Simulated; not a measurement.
**Run report: SiHF3, molecular dynamics (part 1 of 3)**

SiHF3, computed with RHF/def2-TZVP.

It belongs to a series of runs on one base structure; here: dynamics from the highest image of the converged band. Figures and captions count atoms from 1; the log counts them from 0 in places.

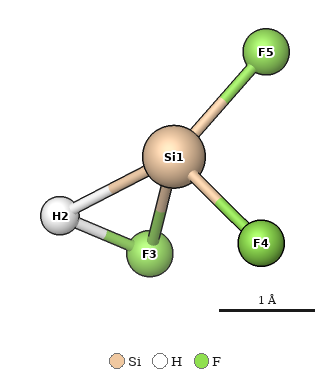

The structure as given in the input (ball-and-stick view, seen at a tilt; atoms are numbered from 1 in the order of the input).

The input:
```yaml
crystal:
  periodic: [false, false, false]
  atoms:
    - { symbol: Si, position_ang: [-0.265004, 2.0e-05, 0.307122] }
    - { symbol: H, position_ang: [0.997908, 1.1e-05, 1.359805] }
    - { symbol: F, position_ang: [1.546142, -4.5e-05, 0.337353] }
    - { symbol: F, position_ang: [-0.579128, 1.227243, -0.605623] }
    - { symbol: F, position_ang: [-0.579219, -1.227229, -0.605557] }
basis:
  gaussian: { orbitals: def2-TZVP }
hamiltonian:
  xc: hf
md:
  timestep: 0.5
  n_steps: 200
  ensemble: nve
  temperature: 300.0
  initial_velocities: maxwell_boltzmann
  seed: 10497
```

Machine: 4 threads of Intel Xeon (Sapphire Rapids), 32 GiB of memory available, shared host.

Launch command:
```bash
dft run input.yaml --threads 4 --pin off --max-ram 5120MiB --backend cpu --events-out ev --progress --plain --runs-dir out
```

The program's output:
```
Engine: dft, x86_64-unknown-linux-gnu
Functional definition: HF
  exchange = exact_x
  correlation = 0
943 factors; their error is unknown
mean field evaluation 1: about -15997.8104 eV, gradient 4.1e1 eV
mean field evaluation 2: about -15999.5542 eV, gradient 2.8e1 eV
mean field evaluation 4: about -16000.5333 eV, gradient 9.5e-1 eV
mean field evaluation 8: about -16000.8314 eV, gradient 5.0e-1 eV
mean field -16000.83164287 eV, -588.0197171221 hartree, gradient 1.9e-5 eV, S^2 0.000000; 0 other end points of the search recorded, 0 dependent functions left out
the calculation of the forces begins
reference -16000.83164287 eV, -588.0197171221 hartree; 21, 21 occupied and 115, 115 virtual orbitals, 943 factors
md step     0: t =     0.00 fs  T =   300.0 K  F+E_penalty+E_count = -16000.83164287 eV  E_kin = 0.116334 eV  conserved = -16000.71530887 eV  (33 SCF iters)
these checks for a lower state are left out or cut short: starts, cluster_reference, orbital_swaps, neighbouring_geometries, increment
943 factors; their error is unknown
mean field evaluation 16: about -16000.5352 eV, gradient 7.8e-4 eV
mean field -16000.83122247 eV, -588.0197016728 hartree, gradient 1.8e-5 eV, S^2 0.000000; 0 other end points of the search recorded, 0 dependent functions left out
the calculation of the forces begins
reference -16000.83122247 eV, -588.0197016728 hartree; 21, 21 occupied and 115, 115 virtual orbitals, 943 factors
md step     1: t =     0.50 fs  T =   298.9 K  F+E_penalty+E_count = -16000.83122247 eV  E_kin = 0.115916 eV  conserved = -16000.71530645 eV  (31 SCF iters)
[... from here on the SCF iterations and repeated set-up lines of each step are left out, up to the last step ...]
md step     2: t =     1.00 fs  T =   295.8 K  F+E_penalty+E_count = -16000.82999504 eV  E_kin = 0.114693 eV  conserved = -16000.71530183 eV  (31 SCF iters)
md step     3: t =     1.50 fs  T =   290.7 K  F+E_penalty+E_count = -16000.82802908 eV  E_kin = 0.112734 eV  conserved = -16000.71529514 eV  (31 SCF iters)
md step     4: t =     2.00 fs  T =   284.0 K  F+E_penalty+E_count = -16000.82542706 eV  E_kin = 0.110141 eV  conserved = -16000.71528627 eV  (31 SCF iters)
md step     5: t =     2.50 fs  T =   276.1 K  F+E_penalty+E_count = -16000.82232583 eV  E_kin = 0.107051 eV  conserved = -16000.71527525 eV  (31 SCF iters)
md step     6: t =     3.00 fs  T =   267.3 K  F+E_penalty+E_count = -16000.81889820 eV  E_kin = 0.103637 eV  conserved = -16000.71526170 eV  (31 SCF iters)
md step     7: t =     3.50 fs  T =   258.2 K  F+E_penalty+E_count = -16000.81535860 eV  E_kin = 0.100114 eV  conserved = -16000.71524502 eV  (31 SCF iters)
md step     8: t =     4.00 fs  T =   249.5 K  F+E_penalty+E_count = -16000.81197287 eV  E_kin = 0.096749 eV  conserved = -16000.71522411 eV  (31 SCF iters)
md step     9: t =     4.50 fs  T =   242.1 K  F+E_penalty+E_count = -16000.80907513 eV  E_kin = 0.093878 eV  conserved = -16000.71519741 eV  (31 SCF iters)
md step    10: t =     5.00 fs  T =   237.1 K  F+E_penalty+E_count = -16000.80709346 eV  E_kin = 0.091931 eV  conserved = -16000.71516250 eV  (31 SCF iters)
md step    11: t =     5.50 fs  T =   235.9 K  F+E_penalty+E_count = -16000.80658884 eV  E_kin = 0.091473 eV  conserved = -16000.71511586 eV  (31 SCF iters)
md step    12: t =     6.00 fs  T =   240.5 K  F+E_penalty+E_count = -16000.80831179 eV  E_kin = 0.093259 eV  conserved = -16000.71505250 eV  (31 SCF iters)
md step    13: t =     6.50 fs  T =   253.5 K  F+E_penalty+E_count = -16000.81328329 eV  E_kin = 0.098318 eV  conserved = -16000.71496555 eV  (31 SCF iters)
md step    14: t =     7.00 fs  T =   278.7 K  F+E_penalty+E_count = -16000.82290673 eV  E_kin = 0.108061 eV  conserved = -16000.71484580 eV  (30 SCF iters)
md step    15: t =     7.50 fs  T =   320.9 K  F+E_penalty+E_count = -16000.83911796 eV  E_kin = 0.124436 eV  conserved = -16000.71468186 eV  (30 SCF iters)
md step    16: t =     8.00 fs  T =   387.1 K  F+E_penalty+E_count = -16000.86457454 eV  E_kin = 0.150114 eV  conserved = -16000.71446099 eV  (30 SCF iters)
md step    17: t =     8.50 fs  T =   486.6 K  F+E_penalty+E_count = -16000.90287262 eV  E_kin = 0.188701 eV  conserved = -16000.71417197 eV  (31 SCF iters)
md step    18: t =     9.00 fs  T =   631.6 K  F+E_penalty+E_count = -16000.95875139 eV  E_kin = 0.244940 eV  conserved = -16000.71381132 eV  (31 SCF iters)
md step    19: t =     9.50 fs  T =   837.6 K  F+E_penalty+E_count = -16001.03819611 eV  E_kin = 0.324802 eV  conserved = -16000.71339380 eV  (31 SCF iters)
md step    20: t =    10.00 fs  T =  1122.6 K  F+E_penalty+E_count = -16001.14828663 eV  E_kin = 0.435320 eV  conserved = -16000.71296623 eV  (31 SCF iters)
md step    21: t =    10.50 fs  T =  1505.9 K  F+E_penalty+E_count = -16001.29658846 eV  E_kin = 0.583971 eV  conserved = -16000.71261764 eV  (54 SCF iters)
md step    22: t =    11.00 fs  T =  2004.9 K  F+E_penalty+E_count = -16001.48992451 eV  E_kin = 0.777450 eV  conserved = -16000.71247467 eV  (30 SCF iters)
md step    23: t =    11.50 fs  T =  2630.1 K  F+E_penalty+E_count = -16001.73257654 eV  E_kin = 1.019909 eV  conserved = -16000.71266774 eV  (30 SCF iters)
md step    24: t =    12.00 fs  T =  3381.0 K  F+E_penalty+E_count = -16002.02435284 eV  E_kin = 1.311078 eV  conserved = -16000.71327523 eV  (30 SCF iters)
md step    25: t =    12.50 fs  T =  4242.1 K  F+E_penalty+E_count = -16002.35928219 eV  E_kin = 1.645004 eV  conserved = -16000.71427826 eV  (30 SCF iters)
md step    26: t =    13.00 fs  T =  5183.4 K  F+E_penalty+E_count = -16002.72560031 eV  E_kin = 2.010037 eV  conserved = -16000.71556339 eV  (29 SCF iters)
md step    27: t =    13.50 fs  T =  6163.6 K  F+E_penalty+E_count = -16003.10710188 eV  E_kin = 2.390129 eV  conserved = -16000.71697304 eV  (28 SCF iters)
md step    28: t =    14.00 fs  T =  7135.3 K  F+E_penalty+E_count = -16003.48528990 eV  E_kin = 2.766932 eV  conserved = -16000.71835749 eV  (28 SCF iters)
md step    29: t =    14.50 fs  T =  8051.0 K  F+E_penalty+E_count = -16003.84161510 eV  E_kin = 3.122019 eV  conserved = -16000.71959649 eV  (28 SCF iters)
md step    30: t =    15.00 fs  T =  8867.9 K  F+E_penalty+E_count = -16004.15939424 eV  E_kin = 3.438794 eV  conserved = -16000.72060029 eV  (28 SCF iters)
md step    31: t =    15.50 fs  T =  9551.7 K  F+E_penalty+E_count = -16004.42526325 eV  E_kin = 3.703951 eV  conserved = -16000.72131243 eV  (28 SCF iters)
md step    32: t =    16.00 fs  T = 10078.8 K  F+E_penalty+E_count = -16004.63007259 eV  E_kin = 3.908360 eV  conserved = -16000.72171243 eV  (28 SCF iters)
md step    33: t =    16.50 fs  T = 10437.3 K  F+E_penalty+E_count = -16004.76918579 eV  E_kin = 4.047377 eV  conserved = -16000.72180896 eV  (28 SCF iters)
md step    34: t =    17.00 fs  T = 10626.3 K  F+E_penalty+E_count = -16004.84227963 eV  E_kin = 4.120648 eV  conserved = -16000.72163143 eV  (28 SCF iters)
md step    35: t =    17.50 fs  T = 10654.4 K  F+E_penalty+E_count = -16004.85278680 eV  E_kin = 4.131556 eV  conserved = -16000.72123083 eV  (28 SCF iters)
md step    36: t =    18.00 fs  T = 10537.9 K  F+E_penalty+E_count = -16004.80704641 eV  E_kin = 4.086368 eV  conserved = -16000.72067863 eV  (28 SCF iters)
md step    37: t =    18.50 fs  T = 10297.6 K  F+E_penalty+E_count = -16004.71324060 eV  E_kin = 3.993186 eV  conserved = -16000.72005432 eV  (28 SCF iters)
md step    38: t =    19.00 fs  T =  9956.4 K  F+E_penalty+E_count = -16004.58029961 eV  E_kin = 3.860874 eV  conserved = -16000.71942579 eV  (28 SCF iters)
md step    39: t =    19.50 fs  T =  9536.7 K  F+E_penalty+E_count = -16004.41700060 eV  E_kin = 3.698161 eV  conserved = -16000.71883996 eV  (28 SCF iters)
md step    40: t =    20.00 fs  T =  9059.4 K  F+E_penalty+E_count = -16004.23138264 eV  E_kin = 3.513063 eV  conserved = -16000.71831943 eV  (28 SCF iters)
md step    41: t =    20.50 fs  T =  8542.5 K  F+E_penalty+E_count = -16004.03048797 eV  E_kin = 3.312619 eV  conserved = -16000.71786911 eV  (28 SCF iters)
md step    42: t =    21.00 fs  T =  8001.6 K  F+E_penalty+E_count = -16003.82034701 eV  E_kin = 3.102865 eV  conserved = -16000.71748217 eV  (28 SCF iters)
md step    43: t =    21.50 fs  T =  7450.0 K  F+E_penalty+E_count = -16003.60611569 eV  E_kin = 2.888970 eV  conserved = -16000.71714617 eV  (28 SCF iters)
md step    44: t =    22.00 fs  T =  6899.4 K  F+E_penalty+E_count = -16003.39228247 eV  E_kin = 2.675435 eV  conserved = -16000.71684731 eV  (28 SCF iters)
md step    45: t =    22.50 fs  T =  6360.1 K  F+E_penalty+E_count = -16003.18288451 eV  E_kin = 2.466311 eV  conserved = -16000.71657341 eV  (28 SCF iters)
md step    46: t =    23.00 fs  T =  5841.9 K  F+E_penalty+E_count = -16002.98168943 eV  E_kin = 2.265373 eV  conserved = -16000.71631660 eV  (28 SCF iters)
md step    47: t =    23.50 fs  T =  5354.2 K  F+E_penalty+E_count = -16002.79230867 eV  E_kin = 2.076234 eV  conserved = -16000.71607462 eV  (28 SCF iters)
md step    48: t =    24.00 fs  T =  4905.8 K  F+E_penalty+E_count = -16002.61822193 eV  E_kin = 1.902370 eV  conserved = -16000.71585194 eV  (28 SCF iters)
md step    49: t =    24.50 fs  T =  4505.2 K  F+E_penalty+E_count = -16002.46270131 eV  E_kin = 1.747041 eV  conserved = -16000.71565987 eV  (28 SCF iters)
md step    50: t =    25.00 fs  T =  4159.9 K  F+E_penalty+E_count = -16002.32863756 eV  E_kin = 1.613123 eV  conserved = -16000.71551487 eV  (28 SCF iters)
md step    51: t =    25.50 fs  T =  3875.5 K  F+E_penalty+E_count = -16002.21828823 eV  E_kin = 1.502851 eV  conserved = -16000.71543736 eV  (28 SCF iters)
md step    52: t =    26.00 fs  T =  3655.5 K  F+E_penalty+E_count = -16002.13297695 eV  E_kin = 1.417528 eV  conserved = -16000.71544855 eV  (28 SCF iters)
md step    53: t =    26.50 fs  T =  3500.0 K  F+E_penalty+E_count = -16002.07278679 eV  E_kin = 1.357219 eV  conserved = -16000.71556815 eV  (28 SCF iters)
md step    54: t =    27.00 fs  T =  3405.2 K  F+E_penalty+E_count = -16002.03628805 eV  E_kin = 1.320476 eV  conserved = -16000.71581236 eV  (28 SCF iters)
md step    55: t =    27.50 fs  T =  3363.1 K  F+E_penalty+E_count = -16002.02033405 eV  E_kin = 1.304141 eV  conserved = -16000.71619314 eV  (28 SCF iters)
md step    56: t =    28.00 fs  T =  3360.7 K  F+E_penalty+E_count = -16002.01994479 eV  E_kin = 1.303226 eV  conserved = -16000.71671840 eV  (28 SCF iters)
md step    57: t =    28.50 fs  T =  3380.5 K  F+E_penalty+E_count = -16002.02829190 eV  E_kin = 1.310902 eV  conserved = -16000.71739016 eV  (28 SCF iters)
md step    58: t =    29.00 fs  T =  3400.5 K  F+E_penalty+E_count = -16002.03683062 eV  E_kin = 1.318633 eV  conserved = -16000.71819745 eV  (28 SCF iters)
md step    59: t =    29.50 fs  T =  3395.3 K  F+E_penalty+E_count = -16002.03572798 eV  E_kin = 1.316637 eV  conserved = -16000.71909098 eV  (28 SCF iters)
md step    60: t =    30.00 fs  T =  3339.7 K  F+E_penalty+E_count = -16002.01499503 eV  E_kin = 1.295068 eV  conserved = -16000.71992728 eV  (53 SCF iters)
md step    61: t =    30.50 fs  T =  3215.2 K  F+E_penalty+E_count = -16001.96716163 eV  E_kin = 1.246789 eV  conserved = -16000.72037249 eV  (28 SCF iters)
md step    62: t =    31.00 fs  T =  3024.8 K  F+E_penalty+E_count = -16001.89277171 eV  E_kin = 1.172955 eV  conserved = -16000.71981705 eV  (28 SCF iters)
md step    63: t =    31.50 fs  T =  2815.9 K  F+E_penalty+E_count = -16001.80945803 eV  E_kin = 1.091953 eV  conserved = -16000.71750490 eV  (28 SCF iters)
md step    64: t =    32.00 fs  T =  2703.8 K  F+E_penalty+E_count = -16001.76171664 eV  E_kin = 1.048473 eV  conserved = -16000.71324398 eV  (28 SCF iters)
md step    65: t =    32.50 fs  T =  2867.1 K  F+E_penalty+E_count = -16001.82040639 eV  E_kin = 1.111788 eV  conserved = -16000.70861872 eV  (28 SCF iters)
md step    66: t =    33.00 fs  T =  3479.1 K  F+E_penalty+E_count = -16002.05624506 eV  E_kin = 1.349137 eV  conserved = -16000.70710811 eV  (28 SCF iters)
md step    67: t =    33.50 fs  T =  4586.3 K  F+E_penalty+E_count = -16002.48971645 eV  E_kin = 1.778476 eV  conserved = -16000.71124009 eV  (28 SCF iters)
md step    68: t =    34.00 fs  T =  6031.2 K  F+E_penalty+E_count = -16003.05807567 eV  E_kin = 2.338773 eV  conserved = -16000.71930244 eV  (28 SCF iters)
md step    69: t =    34.50 fs  T =  7515.0 K  F+E_penalty+E_count = -16003.64085827 eV  E_kin = 2.914152 eV  conserved = -16000.72670659 eV  (28 SCF iters)
md step    70: t =    35.00 fs  T =  8751.8 K  F+E_penalty+E_count = -16004.12412487 eV  E_kin = 3.393773 eV  conserved = -16000.73035160 eV  (28 SCF iters)
md step    71: t =    35.50 fs  T =  9581.3 K  F+E_penalty+E_count = -16004.44567895 eV  E_kin = 3.715434 eV  conserved = -16000.73024517 eV  (28 SCF iters)
md step    72: t =    36.00 fs  T =  9979.3 K  F+E_penalty+E_count = -16004.59774297 eV  E_kin = 3.869764 eV  conserved = -16000.72797880 eV  (28 SCF iters)
md step    73: t =    36.50 fs  T = 10007.8 K  F+E_penalty+E_count = -16004.60588036 eV  E_kin = 3.880824 eV  conserved = -16000.72505626 eV  (28 SCF iters)
md step    74: t =    37.00 fs  T =  9761.0 K  F+E_penalty+E_count = -16004.50745625 eV  E_kin = 3.785123 eV  conserved = -16000.72233297 eV  (28 SCF iters)
md step    75: t =    37.50 fs  T =  9331.4 K  F+E_penalty+E_count = -16004.33865642 eV  E_kin = 3.618524 eV  conserved = -16000.72013249 eV  (28 SCF iters)
md step    76: t =    38.00 fs  T =  8795.4 K  F+E_penalty+E_count = -16004.12917285 eV  E_kin = 3.410684 eV  conserved = -16000.71848897 eV  (28 SCF iters)
md step    77: t =    38.50 fs  T =  8210.7 K  F+E_penalty+E_count = -16003.90127611 eV  E_kin = 3.183957 eV  conserved = -16000.71731919 eV  (28 SCF iters)
md step    78: t =    39.00 fs  T =  7618.4 K  F+E_penalty+E_count = -16003.67077098 eV  E_kin = 2.954260 eV  conserved = -16000.71651103 eV  (28 SCF iters)
md step    79: t =    39.50 fs  T =  7046.6 K  F+E_penalty+E_count = -16003.44847748 eV  E_kin = 2.732515 eV  conserved = -16000.71596236 eV  (28 SCF iters)
md step    80: t =    40.00 fs  T =  6514.1 K  F+E_penalty+E_count = -16003.24163273 eV  E_kin = 2.526040 eV  conserved = -16000.71559316 eV  (28 SCF iters)
md step    81: t =    40.50 fs  T =  6033.5 K  F+E_penalty+E_count = -16003.05501405 eV  E_kin = 2.339670 eV  conserved = -16000.71534452 eV  (28 SCF iters)
md step    82: t =    41.00 fs  T =  5613.0 K  F+E_penalty+E_count = -16002.89176993 eV  E_kin = 2.176595 eV  conserved = -16000.71517494 eV  (28 SCF iters)
md step    83: t =    41.50 fs  T =  5258.0 K  F+E_penalty+E_count = -16002.75400673 eV  E_kin = 2.038950 eV  conserved = -16000.71505636 eV  (28 SCF iters)
md step    84: t =    42.00 fs  T =  4972.5 K  F+E_penalty+E_count = -16002.64318962 eV  E_kin = 1.928219 eV  conserved = -16000.71497017 eV  (28 SCF iters)
md step    85: t =    42.50 fs  T =  4759.2 K  F+E_penalty+E_count = -16002.56040850 eV  E_kin = 1.845504 eV  conserved = -16000.71490468 eV  (28 SCF iters)
md step    86: t =    43.00 fs  T =  4620.4 K  F+E_penalty+E_count = -16002.50654396 eV  E_kin = 1.791690 eV  conserved = -16000.71485367 eV  (28 SCF iters)
md step    87: t =    43.50 fs  T =  4558.1 K  F+E_penalty+E_count = -16002.48235535 eV  E_kin = 1.767540 eV  conserved = -16000.71481566 eV  (29 SCF iters)
md step    88: t =    44.00 fs  T =  4574.0 K  F+E_penalty+E_count = -16002.48850163 eV  E_kin = 1.773708 eV  conserved = -16000.71479373 eV  (29 SCF iters)
md step    89: t =    44.50 fs  T =  4669.4 K  F+E_penalty+E_count = -16002.52549576 eV  E_kin = 1.810699 eV  conserved = -16000.71479658 eV  (29 SCF iters)
md step    90: t =    45.00 fs  T =  4844.9 K  F+E_penalty+E_count = -16002.59358046 eV  E_kin = 1.878740 eV  conserved = -16000.71484005 eV  (29 SCF iters)
md step    91: t =    45.50 fs  T =  5099.7 K  F+E_penalty+E_count = -16002.69250137 eV  E_kin = 1.977551 eV  conserved = -16000.71495042 eV  (29 SCF iters)
md step    92: t =    46.00 fs  T =  5430.8 K  F+E_penalty+E_count = -16002.82113328 eV  E_kin = 2.105964 eV  conserved = -16000.71516890 eV  (29 SCF iters)
md step    93: t =    46.50 fs  T =  5831.5 K  F+E_penalty+E_count = -16002.97689344 eV  E_kin = 2.261334 eV  conserved = -16000.71555988 eV  (28 SCF iters)
md step    94: t =    47.00 fs  T =  6288.7 K  F+E_penalty+E_count = -16003.15483889 eV  E_kin = 2.438619 eV  conserved = -16000.71621953 eV  (28 SCF iters)
md step    95: t =    47.50 fs  T =  6779.7 K  F+E_penalty+E_count = -16003.34632120 eV  E_kin = 2.629032 eV  conserved = -16000.71728949 eV  (28 SCF iters)
md step    96: t =    48.00 fs  T =  7267.2 K  F+E_penalty+E_count = -16003.53705044 eV  E_kin = 2.818087 eV  conserved = -16000.71896344 eV  (28 SCF iters)
md step    97: t =    48.50 fs  T =  7692.6 K  F+E_penalty+E_count = -16003.70452778 eV  E_kin = 2.983056 eV  conserved = -16000.72147211 eV  (28 SCF iters)
md step    98: t =    49.00 fs  T =  7969.0 K  F+E_penalty+E_count = -16003.81520834 eV  E_kin = 3.090216 eV  conserved = -16000.72499231 eV  (53 SCF iters)
md step    99: t =    49.50 fs  T =  7977.6 K  F+E_penalty+E_count = -16003.82293766 eV  E_kin = 3.093552 eV  conserved = -16000.72938610 eV  (28 SCF iters)
md step   100: t =    50.00 fs  T =  7579.3 K  F+E_penalty+E_count = -16003.67274516 eV  E_kin = 2.939091 eV  conserved = -16000.73365414 eV  (28 SCF iters)
md step   101: t =    50.50 fs  T =  6660.1 K  F+E_penalty+E_count = -16003.31788775 eV  E_kin = 2.582650 eV  conserved = -16000.73523734 eV  (28 SCF iters)
md step   102: t =    51.00 fs  T =  5230.9 K  F+E_penalty+E_count = -16002.75871615 eV  E_kin = 2.028425 eV  conserved = -16000.73029126 eV  (28 SCF iters)
md step   103: t =    51.50 fs  T =  3552.9 K  F+E_penalty+E_count = -16002.09501613 eV  E_kin = 1.377726 eV  conserved = -16000.71729056 eV  (28 SCF iters)
md step   104: t =    52.00 fs  T =  2152.0 K  F+E_penalty+E_count = -16001.53734125 eV  E_kin = 0.834505 eV  conserved = -16000.70283607 eV  (29 SCF iters)
md step   105: t =    52.50 fs  T =  1561.8 K  F+E_penalty+E_count = -16001.30446873 eV  E_kin = 0.605638 eV  conserved = -16000.69883093 eV  (29 SCF iters)
md step   106: t =    53.00 fs  T =  1932.6 K  F+E_penalty+E_count = -16001.45741916 eV  E_kin = 0.749411 eV  conserved = -16000.70800839 eV  (29 SCF iters)
md step   107: t =    53.50 fs  T =  2938.8 K  F+E_penalty+E_count = -16001.86027062 eV  E_kin = 1.139600 eV  conserved = -16000.72067112 eV  (28 SCF iters)
md step   108: t =    54.00 fs  T =  4084.0 K  F+E_penalty+E_count = -16002.31179897 eV  E_kin = 1.583688 eV  conserved = -16000.72811130 eV  (28 SCF iters)
md step   109: t =    54.50 fs  T =  5019.7 K  F+E_penalty+E_count = -16002.67593205 eV  E_kin = 1.946526 eV  conserved = -16000.72940604 eV  (28 SCF iters)
```

Timing: the run behind this (5 atoms in its input) took 91 s of wall time on 4 threads of Intel Xeon Platinum 8488C (Sapphire Rapids). The machine was shared, and the program was a development build.
